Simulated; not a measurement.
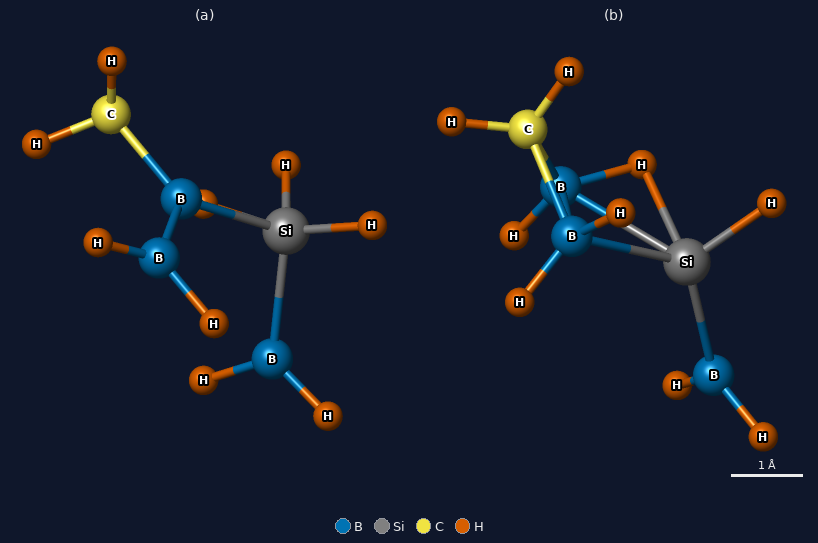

The structure of CH₉B₃Si before (left) and after (right) a relaxation, at one scale.

A ball-and-stick model, seen from a free direction.

The run was meant to prepare an end point of a later path (hydrogen shift) calculation, from a guessed geometry; whether the relaxed structure still is that end point isn't judged here.

All numbers below come from UKS PBE-D4/6-31G. Settings: collinear spin; force threshold 0.02 eV/Å; at most 50 steps.

Summarise the run.

Answer. The energy falls by 727.2 kJ/mol in 33 accepted moves (37 points after the start). The largest force component goes from 8.3 to 0.011 eV/Å. The line search rejected the trial steps at points 17, 24, 32, 36 of the run, counted from 0. The forces were under the threshold at step 33 (counted from 0), but the run went on from there. An H atom moves most after the best rigid fit: 1.71 Å. Largest moves by element: H 1.71 Å, B 1.08 Å, Si 0.79 Å, C 0.62 Å. Among the contacts that change: H–Si 1.235 → 2.762 Å, B–H 2.737 → 1.306 Å, B–C 2.827 → 1.745 Å, B–Si 3.185 → 2.104 Å. Bonds break: H–Si (1.24 → 2.76 Å). Among the angles between lasting bonds that change: Si–B–H 38.3° → 108.2°, Si–B–B 121.7° → 62.2°, B–B–C 116.2° → 59.8°.

Cost: the PBE-D4/6-31G relaxation behind this (14 atoms in its input) took 2 min on 2 threads of Arm Neoverse V1, with a peak memory of 0.18 GiB. Launch command: `dft run input.yaml --threads 2 --pin off --max-ram 3072MiB --backend cpu --events-out ev --progress --plain --runs-dir out`. The host was shared, so the time is rough. The program was a development build.
